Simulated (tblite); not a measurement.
## Molecular dynamics of SiPH5SO

The run: molecular dynamics of SiPH5SO, SMILES O[SiH2]PS. Method and program: GFN1-xTB, R-SCC, ddCPCM solvent (tblite 0.8.0).

The geometry was optimised with GFN1-xTB.

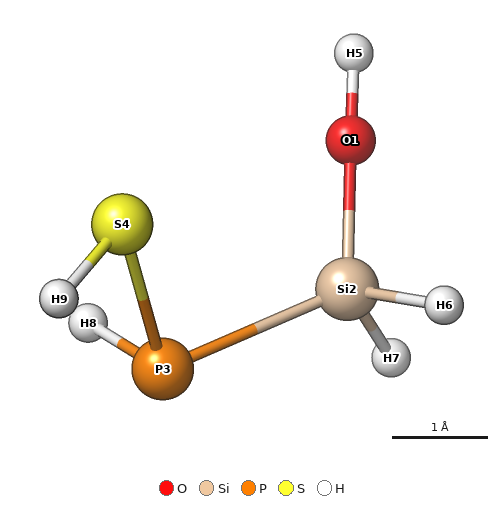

The starting structure (ball-and-stick view, seen at a tilt; atoms are numbered from 1 in the order of the input).

## Input file (xtb_job.py)
```python
"""GFN1-xTB molecular dynamics with ASE"""
import json
import numpy as np
from ase.io import read
from tblite.ase import TBLite
from ase.units import kJ, mol as mol_
from ase.units import Debye
from ase import units
from ase.md.velocitydistribution import MaxwellBoltzmannDistribution, Stationary, ZeroRotation
from ase.md.nvtberendsen import NVTBerendsen

mol = read("input.xyz")
start = mol.get_positions()

mol.calc = TBLite(
    method="GFN1-xTB",
    charge=0,
    multiplicity=1,
    solvation=("ddX", 37.5, "cpcm"),
    verbosity=0,
)
MaxwellBoltzmannDistribution(mol, temperature_K=300, rng=np.random.default_rng(796))
Stationary(mol)
ZeroRotation(mol)
dyn = NVTBerendsen(mol, timestep=0.5 * units.fs, temperature_K=300, taut=500 * units.fs, trajectory="md.traj", logfile="-", loginterval=20)
dyn.run(200)
print(f"Energy: {mol.get_potential_energy() / (kJ / mol_):.6f} kJ/mol")
print(f"Dipole: {np.linalg.norm(mol.get_dipole_moment()) / Debye:.4f} D")
print("Charges:", np.round(mol.get_charges(), 4))
print("Final positions (angstrom):")
for a in mol:
    print(f"{a.symbol:<2} {a.x:12.6f} {a.y:12.6f} {a.z:12.6f}")
json.dump(dict(energy=mol.get_potential_energy(), forces=mol.get_forces().tolist(), dipole=mol.get_dipole_moment().tolist(), charges=mol.get_charges().tolist(),
               symbols=mol.get_chemical_symbols(), start=start.tolist(), final=mol.positions.tolist()), open("results.json", "w"))
```

## File input.xyz
```
9

O     -0.360233     0.581680    -1.696779
Si     0.823012     0.386922    -0.621789
P      0.408497    -0.917650     1.152965
S     -1.455326    -0.076545     1.657519
H     -1.045237     0.693101    -2.347132
H      1.157626     1.729817    -0.165434
H      1.974906    -0.105197    -1.364892
H     -0.067123    -2.024704     0.414425
H     -1.347523    -0.313623     2.953915
```

Launch command:
```bash
python xtb_job.py
```

## The program's output
```
Time[ps]      Etot[eV]     Epot[eV]     Ekin[eV]    T[K]
0.0000        -426.8419    -427.2578       0.4158   357.5
0.0100        -426.8404    -427.0080       0.1676   144.1
0.0200        -426.8372    -427.0522       0.2150   184.8
0.0300        -426.8350    -427.0601       0.2252   193.6
0.0400        -426.8318    -427.0343       0.2025   174.1
0.0500        -426.8293    -427.0612       0.2319   199.4
0.0600        -426.8264    -426.9704       0.1439   123.7
0.0700        -426.8228    -427.0513       0.2285   196.4
0.0800        -426.8209    -427.0590       0.2381   204.6
0.0900        -426.8178    -427.0386       0.2209   189.9
0.1000        -426.8170    -427.0910       0.2740   235.6
Energy: -41208.020256 kJ/mol
Dipole: 2.0378 D
Charges: [-0.5091  0.3152 -0.0057 -0.1781  0.3962 -0.0987 -0.0858  0.0161  0.1499]
Final positions (angstrom):
O     -0.283072     0.817429    -1.766102
Si     0.841220     0.245139    -0.743999
P      0.408597    -0.766972     1.201973
S     -1.532079    -0.213345     1.744503
H     -0.860146     0.973760    -2.499107
H      1.440237     1.504110    -0.337972
H      1.996076    -0.451562    -1.357262
H      0.078224    -2.118081     0.900375
H     -1.275680     0.000685     3.017653
```

## Trajectory as extended XYZ (Å, eV, eV/Å), 11 frames, from step=0 to step=200
```
9
Properties=species:S:1:pos:R:3:forces:R:3 step=0 time_fs=0.0 energy=-427.25778 temperature=357.5
O    -0.3602    0.5817   -1.6968    0.0041   0.0022   0.0019
Si    0.8230    0.3869   -0.6218   -0.0023   0.0007   0.0009
P     0.4085   -0.9176    1.1530   -0.0003   0.0015   0.0015
S    -1.4553   -0.0765    1.6575    0.0008  -0.0019  -0.0017
H    -1.0452    0.6931   -2.3471   -0.0051   0.0041   0.0016
H     1.1576    1.7298   -0.1654    0.0042  -0.0003  -0.0018
H     1.9749   -0.1052   -1.3649   -0.0005  -0.0037  -0.0031
H    -0.0671   -2.0247    0.4144    0.0026  -0.0013  -0.0007
H    -1.3475   -0.3136    2.9539   -0.0035  -0.0013   0.0014
9
Properties=species:S:1:pos:R:3:forces:R:3 step=20 time_fs=10.0 energy=-427.00804 temperature=144.1
O    -0.3705    0.6087   -1.6526    0.2571  -0.2236  -0.2851
Si    0.8752    0.3657   -0.6577   -0.2864   0.9739   0.3537
P     0.4044   -0.8948    1.1160    0.0069   0.4245   1.1069
S    -1.4953   -0.0888    1.6960    0.2729  -0.1984  -0.8194
H    -1.0345    0.5321   -2.3235   -0.1658  -0.0132  -0.2019
H     1.0634    1.8408   -0.2994    0.2317  -1.0901   0.0131
H     2.1176   -0.1744   -1.2260   -0.3262   0.2207  -0.1273
H     0.0708   -2.1343    0.5532   -0.2963   0.0788  -0.2601
H    -1.4381   -0.2322    3.0003    0.3061  -0.1726   0.2200
9
Properties=species:S:1:pos:R:3:forces:R:3 step=40 time_fs=20.0 energy=-427.05221 temperature=184.8
O    -0.3768    0.6222   -1.6349    0.6499  -0.1385  -0.0892
Si    0.9112    0.3560   -0.6852   -0.9932  -0.6860   0.1164
P     0.3987   -0.8634    1.1081   -0.3643  -0.2213   0.7492
S    -1.5264   -0.1076    1.7196    0.6799  -0.2514  -0.4743
H    -1.0036    0.3872   -2.3039   -0.2707   0.0527  -0.2550
H     1.2331    1.6531   -0.2669    0.2526   1.0504   0.3417
H     2.1178   -0.1605   -1.2795   -0.0015  -0.1828  -0.3497
H    -0.0063   -2.0988    0.5166   -0.0033   0.3966  -0.0411
H    -1.2996   -0.2629    3.0125    0.0507  -0.0198   0.0020
9
Properties=species:S:1:pos:R:3:forces:R:3 step=60 time_fs=30.0 energy=-427.06014 temperature=193.6
O    -0.3612    0.6236   -1.6377    0.3505   0.0316  -0.0236
Si    0.9266    0.3478   -0.7028   -0.0766   0.4679   0.4301
P     0.3845   -0.8327    1.1245   -0.1966  -0.2773   0.0627
S    -1.5381   -0.1336    1.7316    0.7433  -0.0200   0.1228
H    -1.0011    0.3685   -2.2895   -0.2275   0.1590  -0.1589
H     1.4631    1.6336   -0.1878   -0.2726  -0.1805  -0.4144
H     1.9822   -0.2012   -1.5421   -0.0606  -0.0795   0.1166
H    -0.1400   -1.8871    0.3604    0.1251  -0.2614  -0.0663
H    -1.1308   -0.3035    2.9853   -0.3849   0.1603  -0.0689
9
Properties=species:S:1:pos:R:3:forces:R:3 step=80 time_fs=40.0 energy=-427.03427 temperature=174.1
O    -0.3367    0.6239   -1.6527   -0.4391   0.1805  -0.2566
Si    0.9348    0.3464   -0.7100    0.3323   0.6805   0.0383
P     0.3637   -0.8133    1.1421    0.3975  -0.4468  -0.3525
S    -1.5310   -0.1598    1.7411   -0.0217   0.2514   0.2356
H    -1.0601    0.5479   -2.2692    0.0269   0.1689   0.1023
H     1.5787    1.6802   -0.3718   -0.3951  -0.7121  -0.3288
H     1.7980   -0.3294   -1.6969    0.1582   0.0258   0.5996
H    -0.1304   -1.7838    0.2275    0.0685  -0.2006   0.2099
H    -1.2199   -0.2341    3.0341   -0.1275   0.0523  -0.2478
9
Properties=species:S:1:pos:R:3:forces:R:3 step=100 time_fs=50.0 energy=-427.06121 temperature=199.4
O    -0.3317    0.6331   -1.6809   -0.3227   0.1143  -0.2183
Si    0.9408    0.3531   -0.7165   -1.2334  -1.1699  -0.0583
P     0.3549   -0.8068    1.1505    0.8551  -0.2629  -0.1815
S    -1.5259   -0.1786    1.7506   -0.7362   0.3198  -0.3567
H    -1.1132    0.8726   -2.1839    0.3447  -0.1372   0.1711
H     1.5620    1.5923   -0.6817    0.7157   1.2137   0.3320
H     1.8145   -0.5279   -1.4679    0.1176  -0.1125  -0.0124
H    -0.0629   -1.8584    0.2691   -0.0663   0.1411   0.2568
H    -1.3698   -0.1320    3.0576    0.3256  -0.1064   0.0673
9
Properties=species:S:1:pos:R:3:forces:R:3 step=120 time_fs=60.0 energy=-426.97035 temperature=123.7
O    -0.3310    0.6462   -1.7121    0.0457   0.2054   0.0495
Si    0.9264    0.3495   -0.7252   -0.0856   0.1267   0.1691
P     0.3708   -0.8045    1.1563    0.3262   0.5447   0.3109
S    -1.5391   -0.1885    1.7542   -0.1939   0.1274  -0.2470
H    -1.0629    1.1491   -2.0804    0.3278  -0.3565  -0.0090
H     1.7000    1.6428   -0.7788   -0.3880  -0.7289   0.3292
H     1.8679   -0.6808   -1.1802   -0.0897   0.2327  -0.4864
H    -0.0722   -1.9155    0.4374   -0.0439  -0.1454  -0.3302
H    -1.2808   -0.1132    3.0391    0.1014  -0.0060   0.2139
9
Properties=species:S:1:pos:R:3:forces:R:3 step=140 time_fs=70.0 energy=-427.05128 temperature=196.4
O    -0.3143    0.6620   -1.7344   -0.0311   0.4296  -0.0238
Si    0.8993    0.3343   -0.7285    0.6463  -0.4549   0.3536
P     0.3950   -0.7929    1.1665   -0.4319   0.0709  -0.1394
S    -1.5565   -0.1941    1.7570    0.5680  -0.0099  -0.0034
H    -0.9575    1.2696   -2.1049    0.1504  -0.3122  -0.0726
H     1.7738    1.5308   -0.5751   -0.4888  -0.3375   0.0206
H     1.8364   -0.6730   -1.2971   -0.3353   0.3732  -0.2410
H    -0.0563   -1.9381    0.4510    0.1763   0.1590  -0.0147
H    -1.1454   -0.1132    3.0083   -0.2539   0.0816   0.1207
9
Properties=species:S:1:pos:R:3:forces:R:3 step=160 time_fs=80.0 energy=-427.05901 temperature=204.6
O    -0.2913    0.6943   -1.7523   -0.4141   0.5301  -0.0156
Si    0.8805    0.2994   -0.7203   -0.5360  -0.7607  -0.3428
P     0.4089   -0.7762    1.1752   -0.4015  -0.3007  -0.0635
S    -1.5589   -0.1997    1.7599    0.5743  -0.0422   0.0232
H    -0.8714    1.2424   -2.2742   -0.0710  -0.1040   0.0305
H     1.6344    1.4149   -0.3402    0.6074   1.0721   0.1098
H     1.6527   -0.4783   -1.6596    0.4554  -0.3061   0.1996
H     0.0581   -1.9246    0.4119   -0.0968  -0.0511   0.3191
H    -1.2140   -0.0534    3.0391   -0.1177  -0.0375  -0.2603
9
Properties=species:S:1:pos:R:3:forces:R:3 step=180 time_fs=90.0 energy=-427.03865 temperature=189.9
O    -0.2862    0.7543   -1.7675    0.1635  -0.0563   0.5417
Si    0.8631    0.2591   -0.7216    0.1411   1.3897  -0.6083
P     0.4116   -0.7661    1.1844   -0.1227  -0.1875   0.4084
S    -1.5468   -0.2071    1.7568    0.0840   0.0510  -0.1922
H    -0.8503    1.1250   -2.4320   -0.1864   0.0756  -0.0759
H     1.5600    1.5393   -0.2193   -0.3622  -0.8073  -0.5213
H     1.7248   -0.3798   -1.7229    0.2016  -0.1206   0.5869
H     0.0889   -1.9919    0.5945   -0.1148  -0.2544   0.0663
H    -1.3314    0.0007    3.0518    0.1958  -0.0903  -0.2056
9
Properties=species:S:1:pos:R:3:forces:R:3 step=200 time_fs=100.0 energy=-427.09103 temperature=235.6
O    -0.2831    0.8174   -1.7661    0.5002  -0.5415   0.2985
Si    0.8412    0.2451   -0.7440    0.0447   0.1878   0.0282
P     0.4086   -0.7670    1.2020   -0.0191  -0.3745   0.0778
S    -1.5321   -0.2133    1.7445   -0.1846   0.1728  -0.1920
H    -0.8601    0.9738   -2.4991   -0.2114   0.0253  -0.2226
H     1.4402    1.5041   -0.3380    0.1002   0.1588   0.1994
H     1.9961   -0.4516   -1.3573   -0.5298   0.0397  -0.0934
H     0.0782   -2.1181    0.9004    0.2305   0.3069  -0.2314
H    -1.2757    0.0007    3.0177    0.0692   0.0248   0.1354
```

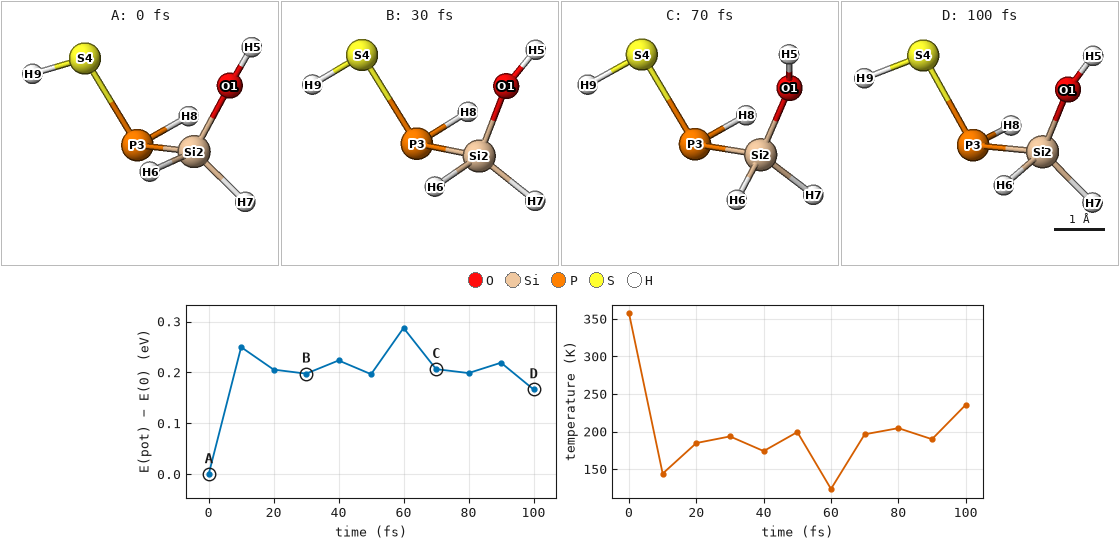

Frames of the molecular dynamics (ball-and-stick, seen at a tilt) above the curves, on which the letters mark them. The trajectory kept here has 11 frames over 100 fs. The temperature starts at 358 K, ranges from 124 to 358 K and averages 192 K over the second half. The potential energy ends 0.167 eV above its first value. After an unweighted best fit of the last frame on the first, the root-mean-square displacement is 0.27 Å, and H8 has moved furthest (0.47 Å).

## Summary

- outcome: finished
- mean temperature over the second half: 192 K
- trajectory: 11 frames kept, 100 fs
- potential energy (last step): −15.695306 hartree
- largest force (last step): 0.795 eV/Å
- dipole moment (last step): 2.04 D
- hardware: 1 thread of Intel Xeon (Sapphire Rapids), 64 GiB of memory available, shared host
- wall time: 15 s
- peak memory: 0.094 GiB

## Notes

So short a trajectory is not equilibrated.
